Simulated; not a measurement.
# GdCl3 (ReO3 type): from the first guess to the electronic structure, part 2 of 3

Task: find the zero-pressure cell of GdCl3 (ReO3 type) and describe its electrons. The start comes from a prototype table, not from a measured structure.

DFT PBEsol, scalar-relativistic, plane waves, PAW.

## (4) Stepping to 36.769 Å³/atom

The input, input.yaml:

```yaml
crystal:
  lattice:
    - [5.2785535359, 0.0, 0.0]
    - [0.0, 5.2785535359, 0.0]
    - [0.0, 0.0, 5.2785535359]
  atoms:
    - { symbol: Gd, position: [0.0, 0.0, 0.0], spin: 7.58 }
    - { symbol: Cl, position: [0.5, 0.0, 0.0] }
    - { symbol: Cl, position: [0.0, 0.0, 0.5] }
    - { symbol: Cl, position: [0.0, 0.5, 0.0] }
basis:
  ecutwfc: 420
  ecutrho_ratio: 4
kpoints:
  mp_grid: { grid: [6, 6, 6] }
hamiltonian:
  xc: pbesol
scf:
  occupations: { method: gaussian, width: 0.05 }
output:
  forces: true
  stress: true
  eigenvalues: true
  populations: true
magnetization:
  spin_polarized: true
```

Command:

```console
dft run input.yaml --threads 4 --pin off --max-ram 4096MiB --backend cpu --events-out ev --progress --plain --runs-dir out
```

Output:

```text
Warning: RAYON_NUM_THREADS=4 ignored (pool sized by the plan → 4); use --threads N
Gd: projections on atomic orbitals take those of the free atom [Kr 4d10] 4f7 5s2 5p6 5d1 6s2, of charge +0.00 (hamiltonian.pseudopotentials.projection_atoms); the dataset's partial waves leave at most 2.5e-4 of an orbital's norm unspanned inside its sphere
Engine: dft, aarch64-unknown-linux-gnu
Pseudopotentials: kind: paw
Pseudopotential: Gd, paw, valence charge 18, recommended cutoff 420 eV (normal), Gd.paw
Pseudopotential: Cl, paw, valence charge 7, recommended cutoff 420 eV (normal), Cl.paw
Functional definition: PBEsol
  exchange = pbesol_x
  correlation = pbesol_c
Crystal: 4 atoms, lattice volume = 147.077 Å³
Basis set: ecut = 420 eV, 2897 PW (Γ), exchange–correlation on 72×72×72 points (8 copies of the dense FFT grid, shifted against one another)
Bands: 28, of which v1, the nominal top of the filled ones, is band 20 counted from 1 (19 counted from 0)
Symmetry: 48 space group operations
Space group: Pm-3m (ITA 221), of the structure as read, at distance tolerance 5.3e-5 Å
Magnetic group: BNS 221.92 (UNI 1594), of the structure as read, at distance tolerance 5.3e-5 Å
k-points: 20 of 216
Non-local potential: Gd, projectors of the file, l = 0: 3, l = 1: 2, l = 2: 2, l = 3: 3
Non-local potential: Cl, projectors of the file, l = 0: 2, l = 1: 2, l = 2: 2
PAW form: soft (Blöchl's): semilocal exchange-correlation on the pseudo side does not see the compensation charge
PAW frozen core: Gd, regenerated for the run's functional, and the local potential with it (the file was generated under x = pbe(κ = 0.804, μ = 0.2195149727645171), c = pbe(β = 0.06672455060314922))
PAW frozen core: Cl, regenerated for the run's functional, and the local potential with it (the file was generated under x = pbe(κ = 0.804, μ = 0.2195149727645171), c = pbe(β = 0.06672455060314922))
PAW one-centre angular grid: Gd, 590 points (default); XC on 64 Gauss nodes
PAW one-centre angular grid: Cl, 110 points (default); XC on 64 Gauss nodes
Initial density: superposition of atomic densities (chi_scale 0.1, normalization cell, long waves kept (reshape's long-wave potential 0.01 eV rms))
Starting moments: Σ|m| = 7.58 μB on 1 of 4 sites
Initial wavefunctions: pseudopotential atomic-orbital guess
Functional: x = pbesol(κ = 0.804, μ = 0.12345679012345678), c = pbesol(β = 0.046)
SCF iter   1: F=—  HF=-12421.873198 eV  |F-HF|=—  |Δ(HF+E_count)|=         —  Δρ=3.42e-2 (↑3.42e-2 ↓3.22e-2)  dr2=1.33e1  dr2_m=5.41e-2  M=7.000 μB ∫|m|=7.004 μB  β_m=0.30  ethr=3.10e-3  ⟨swp⟩=6.3  Hψ=4769  notcnv=0
Mixer restart at iter 1: flushing history
preconditioner: auto → Resta (q_TF=auto, 2.187 Å⁻¹)  ε∞=6.6  [insulator: Δε(μ)=0.271 eV  Ē_g=7.187 eV  σ=0.050 eV  W_gap=1.00  n_scr=26 (ndim 8)  ℏωp=17.0 eV  f_vac=0.242  D(μ)=0.00/eV (n_scr^D=0)  ε∞_Penn≈6.6]
spin=Collinear: Resta preconditioning applied to the charge; magnetization (m = ρ↑ − ρ↓) channel mixes plain (no charge-response kernel on spin).
SCF iter   2: F=—  HF=-12419.696597 eV  |F-HF|=—  |Δ(HF+E_count)|=    2.18e0  Δρ=1.53e-2 (↑1.53e-2 ↓1.39e-2)  dr2=2.52e0  dr2_m=6.09e-2  M=7.000 μB ∫|m|=7.000 μB  β_m=0.37  ethr=3.10e-3  ⟨swp⟩=4.2  Hψ=3028  notcnv=0  defer=70
SCF iter   3: F=—  HF=-12419.004743 eV  |F-HF|=—  |Δ(HF+E_count)|=   6.92e-1  Δρ=8.62e-3 (↑7.49e-3 ↓8.62e-3)  dr2=5.01e-1  dr2_m=4.40e-2  M=7.000 μB ∫|m|=7.000 μB  β_m=0.52  ethr=3.10e-3  ⟨swp⟩=3.7  Hψ=2275  notcnv=0  defer=61
SCF iter   4: F=—  HF=-12418.989029 eV  |F-HF|=—  |Δ(HF+E_count)|=   1.57e-2  Δρ=7.36e-3 (↑2.01e-3 ↓7.36e-3)  dr2=9.41e-2  dr2_m=2.18e-2  M=7.000 μB ∫|m|=7.001 μB  β_m=0.76  ethr=1.28e-3  ⟨swp⟩=3.0  Hψ=2382  notcnv=0  defer=61
SCF iter   5: F=—  HF=-12419.204462 eV  |F-HF|=—  |Δ(HF+E_count)|=   2.15e-1  Δρ=1.84e-3 (↑1.12e-3 ↓1.84e-3)  dr2=1.61e-2  dr2_m=1.39e-3  M=7.000 μB ∫|m|=7.008 μB  β_m=0.79  ethr=2.41e-4  ⟨swp⟩=3.0  Hψ=2467  notcnv=0  defer=62
SCF iter   6: F=—  HF=-12419.207748 eV  |F-HF|=—  |Δ(HF+E_count)|=   3.29e-3  Δρ=2.92e-4 (↑2.92e-4 ↓2.72e-4)  dr2=1.08e-3  dr2_m=2.80e-6  M=7.000 μB ∫|m|=7.012 μB  β_m=0.89  ethr=4.12e-5  ⟨swp⟩=3.0  Hψ=2190  notcnv=0  defer=62
SCF iter   7: F=—  HF=-12419.210389 eV  |F-HF|=—  |Δ(HF+E_count)|=   2.64e-3  Δρ=1.77e-4 (↑1.38e-4 ↓1.77e-4)  dr2=3.91e-4  dr2_m=1.00e-5  M=7.000 μB ∫|m|=7.012 μB  β_m=0.95  ethr=2.77e-6  ⟨swp⟩=2.0  Hψ=1862  notcnv=0  defer=62
SCF iter   8: F=—  HF=-12419.211714 eV  |F-HF|=—  |Δ(HF+E_count)|=   1.32e-3  Δρ=1.14e-4 (↑2.77e-5 ↓1.14e-4)  dr2=3.80e-5  dr2_m=3.58e-6  M=7.000 μB ∫|m|=7.012 μB  β_m=0.97  ethr=1.00e-6  ⟨swp⟩=2.1  Hψ=1960  notcnv=0  defer=62
SCF iter   9: F=—  HF=-12419.211683 eV  |F-HF|=—  |Δ(HF+E_count)|=   3.10e-5  Δρ=3.85e-5 (↑2.14e-5 ↓3.85e-5)  dr2=4.63e-6  dr2_m=8.62e-7  M=7.000 μB ∫|m|=7.012 μB  β_m=0.99  ethr=9.74e-8  ⟨swp⟩=2.0  Hψ=1897  notcnv=0  defer=62
SCF iter  10: F=—  HF=-12419.211684 eV  |F-HF|=—  |Δ(HF+E_count)|=   8.31e-7  Δρ=4.94e-6 (↑2.35e-6 ↓4.94e-6)  dr2=3.30e-8  dr2_m=7.94e-9  M=7.000 μB ∫|m|=7.012 μB  β_m=0.99  ethr=1.19e-8  ⟨swp⟩=2.3  Hψ=1896  notcnv=0  defer=62
SCF iter  11: F=-12419.211684 eV  HF=-12419.211684 eV  |F-HF|=8.60e-9  |Δ(HF+E_count)|=   6.71e-8  Δρ=7.12e-7 (↑7.12e-7 ↓7.12e-7)  dr2=1.79e-9  dr2_m=3.01e-10  M=7.000 μB ∫|m|=7.012 μB  ethr=8.46e-11  ⟨swp⟩=10.3  Hψ=5580  notcnv=0
SCF 1 converged in 11 iterations: F = -12419.211684 eV  dr2 = 1.79e-9
SCF converged after 11 iterations
Magnetization: 7.0000 μB (23.0000 up, 16.0000 down)
Absolute magnetization: 7.0118 μB (∫|ρ↑−ρ↓|, with the PAW one-centre terms)
Spin contamination: 0.0076 ħ² per cell (⟨S²⟩ above its minimum at these occupations)
Per-site moments (μB) at R_I (Å): [(6.870750438701497, 1.0887016667793752), (0.0057999286110942475, 1.0887016667793752), (0.005799928611097712, 1.0887016667793752), (0.005799928611097575, 1.0887016667793752)]
Free energy (F): -12419.211684 eV
Harris-Foulkes:  -12419.211684 eV  (|F-HF|=8.60e-9)
Internal energy: -12419.211684 eV  (E = F + TS)
E sigma→0 (E₀):  -12419.211684 eV
Fermi energy:    1.723374 eV
--- Per-component energies (eV) ---
  E_band       = -301.329531
  E_kinetic    = 884.555736
  E_local      = -4562.947585  (includes V_loc(G=0)·N_el)
  E_nonlocal   = 380.043409
  E_hartree    = 1855.624456
  E_xc         = -548.835717
  E_vxc        = -615.424483  (∫ρ·V_xc dr)
  E_paw        = -8273.256880  (= ΣΔE_a)
  E_vpaw       = -98.806973  (= ΣTr[D̂ρ^β])
  E_aug_tail   = 0.000281  (compensation charges beyond the density's cutoff)
  E_ewald      = -2155.291850
  E_core_change = 0.896467  (= ΣΔE_core)
  E_smearing   = -0.000000  (= −TS)
  E_closure    = -0.000000  (closes the sum)
  Σ components = -12419.211684   (vs F -12419.211684, Δ=0.00e0)
--- Forces (eV/Å), atoms counted from 1 ---
  atom   1  Gd    -0.00000000    -0.00000000     0.00000000
  atom   2  Cl     0.00000000    -0.00000000    -0.00000000
  atom   3  Cl     0.00000000     0.00000000     0.00000000
  atom   4  Cl     0.00000000     0.00000000    -0.00000000
  max |Σ_I F_I| component: 8.22e-30 eV/Å
--- Stress (GPa, compression-positive) ---
        0.084143       0.000000       0.000000
       -0.000000       0.084143      -0.000000
        0.000000      -0.000000       0.084143
  P = ⅓ Tr σ = 0.0841 GPa (0.841 kbar)
--- Band table (eV; the first three rows and the last of 40) ---
  k-point 0 ↑: bands = ["-42.6504", "-20.1165", "-20.1165", "-20.1165", "-12.7767", "-12.4586", "-12.4586", "-2.3732", "-2.3732", "-2.3732", "-2.1913", "-2.1913", "-2.1913", "-2.1318", "-1.1579", "-1.1579", "-1.1579", "-0.0491", "-0.0491", "-0.0491", "0.1883", "0.1883", "0.1883", "4.3209", "4.3209", "4.3209", "6.0464", "6.0464"]
  k-point 1 ↑: bands = ["-42.6503", "-20.1356", "-20.1163", "-20.1163", "-12.7350", "-12.4579", "-12.4012", "-2.3827", "-2.3726", "-2.3726", "-2.1923", "-2.1854", "-2.1854", "-2.1320", "-1.4015", "-1.1249", "-1.1249", "-0.1595", "-0.1595", "-0.1240", "-0.0718", "0.1414", "0.1414", "4.3320", "4.6478", "4.6478", "6.0506", "6.3871"]
  k-point 2 ↑: bands = ["-42.6502", "-20.1730", "-20.1158", "-20.1158", "-12.6849", "-12.4563", "-12.2454", "-2.4382", "-2.3714", "-2.3714", "-2.1945", "-2.1732", "-2.1732", "-2.1323", "-1.9592", "-1.0225", "-1.0225", "-0.4523", "-0.4523", "-0.4449", "-0.1164", "0.1144", "0.1144", "4.3546", "5.3456", "5.3456", "6.0586", "6.6661"]
  k-point 19 ↓: bands = ["-39.6216", "-18.1088", "-18.1088", "-18.1088", "-11.9923", "-11.9923", "-11.9923", "-2.7994", "-2.1752", "-2.1752", "-1.4458", "-1.4458", "-1.4458", "0.4352", "0.4352", "0.4352", "3.0120", "3.0120", "3.0120", "3.0169", "3.0169", "3.0169", "3.0317", "7.7607", "7.7607", "7.7607", "8.2237", "9.4718"]
--- Löwdin populations: 4 sites ---
  site symbol       q [e]    m [muB]
     0     Gd     17.1740     6.9534
     1     Cl      7.2504     0.0134
     2     Cl      7.2504     0.0134
     3     Cl      7.2504     0.0134
  spilling = 0.001917 (of n_electrons = 39.000000)
```

Run time: 8.4 s. Hardware: 4 threads of an Arm CPU, shared host; peak memory 0.53 GiB.

Result: volume 36.769 Å³/atom, pressure 0.08 GPa, gap on the mesh 2.58 eV, moments in the atoms' spheres Gd 6.87 μB.

## (5) Next volume: 36.852 Å³/atom

input.yaml: that of step 4 with these lines changed.

```diff
@@ -2,7 +2,7 @@
   lattice:
-    - [5.2785535359, 0.0, 0.0]
-    - [0.0, 5.2785535359, 0.0]
-    - [0.0, 0.0, 5.2785535359]
+    - [5.2825175007, 0.0, 0.0]
+    - [0.0, 5.2825175007, 0.0]
+    - [0.0, 0.0, 5.2825175007]
   atoms:
-    - { symbol: Gd, position: [0.0, 0.0, 0.0], spin: 7.58 }
+    - { symbol: Gd, position: [0.0, 0.0, 0.0], spin: 7.56 }
     - { symbol: Cl, position: [0.5, 0.0, 0.0] }
```

Command:

```console
dft run input.yaml --threads 4 --pin off --max-ram 4096MiB --backend cpu --events-out ev --progress --plain --runs-dir out
```

Output:

```text
Warning: RAYON_NUM_THREADS=4 ignored (pool sized by the plan → 4); use --threads N
Gd: projections on atomic orbitals take those of the free atom [Kr 4d10] 4f7 5s2 5p6 5d1 6s2, of charge +0.00 (hamiltonian.pseudopotentials.projection_atoms); the dataset's partial waves leave at most 2.5e-4 of an orbital's norm unspanned inside its sphere
[... 7 set-up lines as earlier in the session ...]
Crystal: 4 atoms, lattice volume = 147.409 Å³
Basis set: ecut = 420 eV, 2897 PW (Γ), exchange–correlation on 72×72×72 points (8 copies of the dense FFT grid, shifted against one another)
Bands: 28, of which v1, the nominal top of the filled ones, is band 20 counted from 1 (19 counted from 0)
[... 2 set-up lines as earlier in the session ...]
Magnetic group: BNS 221.92 (UNI 1594), of the structure as read, at distance tolerance 5.3e-5 Å
k-points: 20 of 216
[... 8 set-up lines as earlier in the session ...]
Starting moments: Σ|m| = 7.56 μB on 1 of 4 sites
[... 2 set-up lines as earlier in the session ...]
SCF iter   1: F=—  HF=-12421.868831 eV  |F-HF|=—  |Δ(HF+E_count)|=         —  Δρ=3.41e-2 (↑3.41e-2 ↓3.22e-2)  dr2=1.33e1  dr2_m=5.40e-2  M=7.000 μB ∫|m|=7.004 μB  β_m=0.30  ethr=3.10e-3  ⟨swp⟩=6.3  Hψ=4776  notcnv=0
Mixer restart at iter 1: flushing history
preconditioner: auto → Resta (q_TF=auto, 2.186 Å⁻¹)  ε∞=6.6  [insulator: Δε(μ)=0.269 eV  Ē_g=7.178 eV  σ=0.050 eV  W_gap=1.00  n_scr=26 (ndim 8)  ℏωp=17.0 eV  f_vac=0.242  D(μ)=0.00/eV (n_scr^D=0)  ε∞_Penn≈6.6]
spin=Collinear: Resta preconditioning applied to the charge; magnetization (m = ρ↑ − ρ↓) channel mixes plain (no charge-response kernel on spin).
SCF iter   2: F=—  HF=-12419.693344 eV  |F-HF|=—  |Δ(HF+E_count)|=    2.18e0  Δρ=1.53e-2 (↑1.53e-2 ↓1.39e-2)  dr2=2.51e0  dr2_m=6.09e-2  M=7.000 μB ∫|m|=7.000 μB  β_m=0.37  ethr=3.10e-3  ⟨swp⟩=4.3  Hψ=3090  notcnv=0  defer=91
SCF iter   3: F=—  HF=-12419.003866 eV  |F-HF|=—  |Δ(HF+E_count)|=   6.89e-1  Δρ=8.61e-3 (↑7.49e-3 ↓8.61e-3)  dr2=5.02e-1  dr2_m=4.40e-2  M=7.000 μB ∫|m|=7.000 μB  β_m=0.52  ethr=3.10e-3  ⟨swp⟩=3.6  Hψ=2220  notcnv=0  defer=61
SCF iter   4: F=—  HF=-12418.988269 eV  |F-HF|=—  |Δ(HF+E_count)|=   1.56e-2  Δρ=7.38e-3 (↑2.00e-3 ↓7.38e-3)  dr2=9.48e-2  dr2_m=2.19e-2  M=7.000 μB ∫|m|=7.001 μB  β_m=0.76  ethr=1.29e-3  ⟨swp⟩=3.0  Hψ=2391  notcnv=0  defer=61
SCF iter   5: F=—  HF=-12419.204354 eV  |F-HF|=—  |Δ(HF+E_count)|=   2.16e-1  Δρ=1.85e-3 (↑1.16e-3 ↓1.85e-3)  dr2=1.57e-2  dr2_m=1.50e-3  M=7.000 μB ∫|m|=7.008 μB  β_m=0.79  ethr=2.43e-4  ⟨swp⟩=3.0  Hψ=2464  notcnv=0  defer=62
SCF iter   6: F=—  HF=-12419.207839 eV  |F-HF|=—  |Δ(HF+E_count)|=   3.48e-3  Δρ=2.96e-4 (↑2.96e-4 ↓2.78e-4)  dr2=1.06e-3  dr2_m=3.37e-6  M=7.000 μB ∫|m|=7.012 μB  β_m=0.89  ethr=4.04e-5  ⟨swp⟩=3.0  Hψ=2204  notcnv=0  defer=62
SCF iter   7: F=—  HF=-12419.210459 eV  |F-HF|=—  |Δ(HF+E_count)|=   2.62e-3  Δρ=1.80e-4 (↑1.39e-4 ↓1.80e-4)  dr2=4.00e-4  dr2_m=1.00e-5  M=7.000 μB ∫|m|=7.012 μB  β_m=0.95  ethr=2.71e-6  ⟨swp⟩=2.0  Hψ=1847  notcnv=0  defer=62
SCF iter   8: F=—  HF=-12419.211808 eV  |F-HF|=—  |Δ(HF+E_count)|=   1.35e-3  Δρ=1.10e-4 (↑2.76e-5 ↓1.10e-4)  dr2=3.59e-5  dr2_m=3.26e-6  M=7.000 μB ∫|m|=7.012 μB  β_m=0.97  ethr=1.02e-6  ⟨swp⟩=2.1  Hψ=2036  notcnv=0  defer=62
SCF iter   9: F=—  HF=-12419.211778 eV  |F-HF|=—  |Δ(HF+E_count)|=   2.97e-5  Δρ=3.91e-5 (↑2.04e-5 ↓3.91e-5)  dr2=4.98e-6  dr2_m=8.39e-7  M=7.000 μB ∫|m|=7.012 μB  β_m=0.99  ethr=9.20e-8  ⟨swp⟩=2.0  Hψ=1895  notcnv=0  defer=62
SCF iter  10: F=—  HF=-12419.211778 eV  |F-HF|=—  |Δ(HF+E_count)|=   6.64e-7  Δρ=5.30e-6 (↑2.23e-6 ↓5.30e-6)  dr2=4.08e-8  dr2_m=9.90e-9  M=7.000 μB ∫|m|=7.012 μB  β_m=0.99  ethr=1.28e-8  ⟨swp⟩=2.2  Hψ=1890  notcnv=0  defer=62
SCF iter  11: F=-12419.211779 eV  HF=-12419.211779 eV  |F-HF|=8.47e-9  |Δ(HF+E_count)|=   7.04e-8  Δρ=8.77e-7 (↑6.94e-7 ↓8.77e-7)  dr2=2.00e-9  dr2_m=4.33e-10  M=7.000 μB ∫|m|=7.012 μB  ethr=1.05e-10  ⟨swp⟩=10.6  Hψ=5585  notcnv=0
SCF 1 converged in 11 iterations: F = -12419.211779 eV  dr2 = 2.00e-9
SCF converged after 11 iterations
Magnetization: 7.0000 μB (23.0000 up, 16.0000 down)
Absolute magnetization: 7.0118 μB (∫|ρ↑−ρ↓|, with the PAW one-centre terms)
Spin contamination: 0.0076 ħ² per cell (⟨S²⟩ above its minimum at these occupations)
Per-site moments (μB) at R_I (Å): [(6.871240707942174, 1.089519234519375), (0.005787640069652635, 1.089519234519375), (0.00578764006965081, 1.089519234519375), (0.005787640069649601, 1.089519234519375)]
Free energy (F): -12419.211779 eV
Harris-Foulkes:  -12419.211779 eV  (|F-HF|=8.47e-9)
Internal energy: -12419.211779 eV  (E = F + TS)
E sigma→0 (E₀):  -12419.211779 eV
Fermi energy:    1.700762 eV
--- Per-component energies (eV) ---
  E_band       = -302.084750
  E_kinetic    = 884.408768
  E_local      = -4565.327590  (includes V_loc(G=0)·N_el)
  E_nonlocal   = 380.057088
  E_hartree    = 1856.467538
  E_xc         = -548.778930
  E_vxc        = -615.349235  (∫ρ·V_xc dr)
  E_paw        = -8273.260868  (= ΣΔE_a)
  E_vpaw       = -98.810859  (= ΣTr[D̂ρ^β])
  E_aug_tail   = 0.000281  (compensation charges beyond the density's cutoff)
  E_ewald      = -2153.674533
  E_core_change = 0.896467  (= ΣΔE_core)
  E_smearing   = -0.000000  (= −TS)
  E_closure    = 0.000000  (closes the sum)
  Σ components = -12419.211779   (vs F -12419.211779, Δ=0.00e0)
--- Forces (eV/Å), atoms counted from 1 ---
  atom   1  Gd    -0.00000000     0.00000000     0.00000000
  atom   2  Cl     0.00000000    -0.00000000     0.00000000
  atom   3  Cl     0.00000000    -0.00000000    -0.00000000
  atom   4  Cl     0.00000000    -0.00000000     0.00000000
  max |Σ_I F_I| component: 8.51e-30 eV/Å
--- Stress (GPa, compression-positive) ---
       -0.000632      -0.000000       0.000000
        0.000000      -0.000632       0.000000
        0.000000       0.000000      -0.000632
  P = ⅓ Tr σ = -0.0006 GPa (-0.006 kbar)
--- Band table (eV; the first three rows and the last of 40) ---
  k-point 0 ↑: bands = ["-42.6785", "-20.1422", "-20.1422", "-20.1422", "-12.7891", "-12.4722", "-12.4722", "-2.3988", "-2.3988", "-2.3988", "-2.2188", "-2.2188", "-2.2188", "-2.1604", "-1.1744", "-1.1744", "-1.1744", "-0.0653", "-0.0653", "-0.0653", "0.1682", "0.1682", "0.1682", "4.3027", "4.3027", "4.3027", "6.0186", "6.0186"]
  k-point 1 ↑: bands = ["-42.6784", "-20.1610", "-20.1420", "-20.1420", "-12.7476", "-12.4715", "-12.4155", "-2.4075", "-2.3982", "-2.3982", "-2.2198", "-2.2130", "-2.2130", "-2.1606", "-1.4187", "-1.1415", "-1.1415", "-0.1754", "-0.1754", "-0.1417", "-0.0879", "0.1217", "0.1217", "4.3138", "4.6281", "4.6281", "6.0228", "6.3584"]
  k-point 2 ↑: bands = ["-42.6782", "-20.1980", "-20.1415", "-20.1415", "-12.6977", "-12.4699", "-12.2613", "-2.4577", "-2.3970", "-2.3970", "-2.2219", "-2.2010", "-2.2010", "-2.1609", "-1.9802", "-1.0395", "-1.0395", "-0.4672", "-0.4672", "-0.4602", "-0.1323", "0.0952", "0.0952", "4.3362", "5.3227", "5.3227", "6.0308", "6.6347"]
  k-point 19 ↓: bands = ["-39.6494", "-18.1320", "-18.1320", "-18.1320", "-12.0107", "-12.0107", "-12.0107", "-2.8127", "-2.1871", "-2.1871", "-1.4559", "-1.4559", "-1.4559", "0.4178", "0.4178", "0.4178", "2.9841", "2.9841", "2.9841", "2.9891", "2.9891", "2.9891", "3.0037", "7.7302", "7.7302", "7.7302", "8.2096", "9.4472"]
--- Löwdin populations: 4 sites ---
  site symbol       q [e]    m [muB]
     0     Gd     17.1707     6.9536
     1     Cl      7.2515     0.0134
     2     Cl      7.2515     0.0134
     3     Cl      7.2515     0.0134
  spilling = 0.001916 (of n_electrons = 39.000000)
```

Run time: 8.4 s. Hardware: 4 threads of an Arm CPU, shared host; peak memory 0.53 GiB.

Read off: volume 36.852 Å³/atom, pressure 0.00 GPa, mesh gap 2.57 eV, moments in the atoms' spheres Gd 6.87 μB.

## (6) The way to zero pressure

| step | level | mesh | relaxed | volume (Å³/atom) | pressure (GPa) |
| --- | --- | --- | --- | --- | --- |
| 2 | PBEsol | 6×6×6 | nothing | 41.503 | -3.41 |
| 3 | PBEsol | 6×6×6 | nothing | 40.560 | -2.89 |
| 4 | PBEsol | 6×6×6 | nothing | 36.769 | 0.08 |
| 5 | PBEsol | 6×6×6 | nothing | 36.852 | 0.00 |

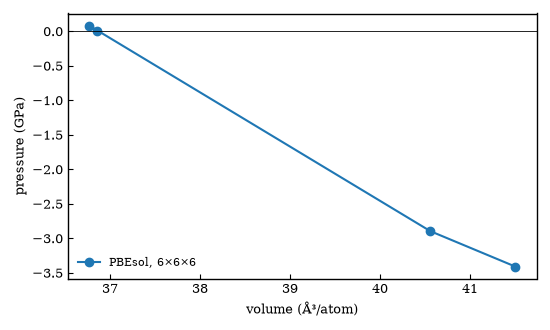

Pressure against volume, run by run.

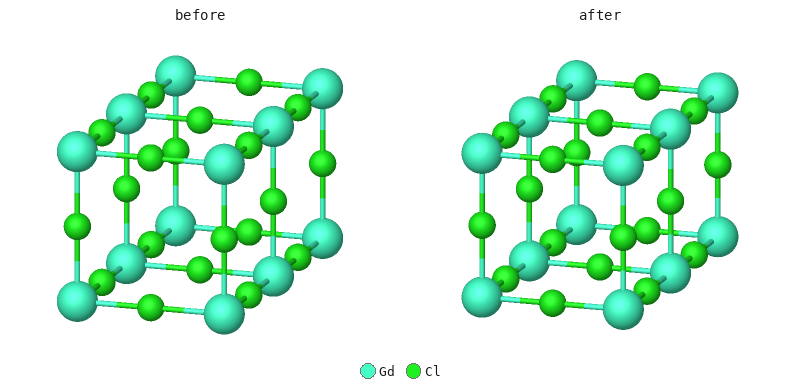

Before and after, drawn at the same scale.

The cell before and after:

| cell as typed | before | after | change |
| --- | --- | --- | --- |
| a (Å) | 5.496 | 5.283 | -3.9 % |
| b (Å) | 5.496 | 5.283 | -3.9 % |
| c (Å) | 5.496 | 5.283 | -3.9 % |
| volume (Å³/atom) | 41.503 | 36.852 | -11.2 % |
| shortest distance (Å) | 2.748 | 2.641 | -3.9 % |
| space group | Pm-3m | Pm-3m | same |

(Part 2 of 3 ends here.)
